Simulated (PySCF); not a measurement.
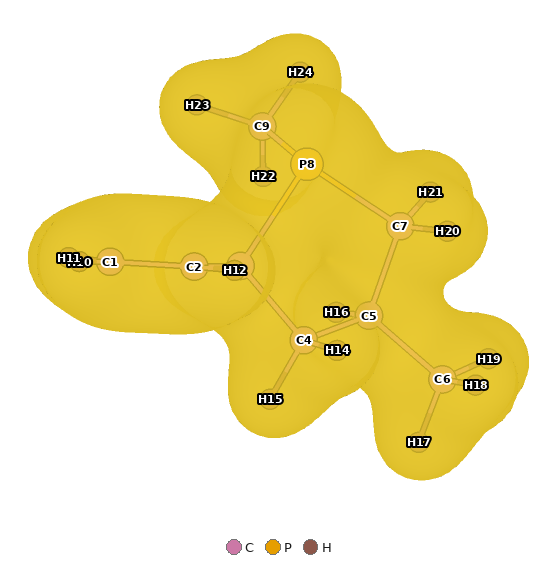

C$_{8}$H$_{15}$P. Isosurface of the electron density at 0.2 e/Å³ (yellow), seen at a tilt.

Geometry: GFN2-xTB.

Level of theory: PBE0/pcSseg-1, SCF density, gas phase, non-relativistic (PySCF 2.14.0).

```xyz
24

C     3.1658   -0.4660   -1.6513
C     1.8490   -0.5717   -1.6520
C     0.9641   -0.1075   -0.5487
C    -0.0127   -1.1863   -0.0747
C    -1.1656   -0.4853    0.6398
C    -2.3010   -1.4361    0.9982
C    -1.6236    0.6179   -0.3143
P    -0.1108    1.3519   -1.1257
C     0.3639    2.5612    0.1978
H     3.7674   -0.8019   -2.4785
H     3.6986   -0.0340   -0.8193
H     1.3381   -1.0060   -2.5024
H     1.5776    0.2421    0.2890
H    -0.4052   -1.7310   -0.9372
H     0.4922   -1.9012    0.5778
H    -0.7829   -0.0331    1.5615
H    -1.9516   -2.2080    1.6807
H    -2.6892   -1.9185    0.1031
H    -3.1147   -0.8956    1.4775
H    -2.2484    0.1879   -1.1023
H    -2.2033    1.3972    0.1824
H     0.2675    2.1331    1.1942
H     1.3929    2.8751    0.0316
H    -0.2796    3.4354    0.1137
```

Question: How is the density connected at this value?

Answer: At this value the surface is in one piece. It bridges the sampled C–C (1.32 Å), C–P (1.85 Å), C–H (1.08 Å) and C–C (1.49 Å) contacts, where the density stays above the isovalue. On the grid the lowest density along these lines, outside the cores, is 2.3 e/Å³ (C–C, 1.32 Å), 1 e/Å³ (C–P, 1.85 Å), 1.9 e/Å³ (C–H, 1.08 Å) and 1.8 e/Å³ (C–C, 1.49 Å).

Timing: the PBE0/pcSseg-1 NMR shielding run behind this (24 atoms in its input) took 2.6 min on one thread of AMD EPYC, with a peak memory of 1.1 GiB. The host was shared with other jobs, which can slow a run.
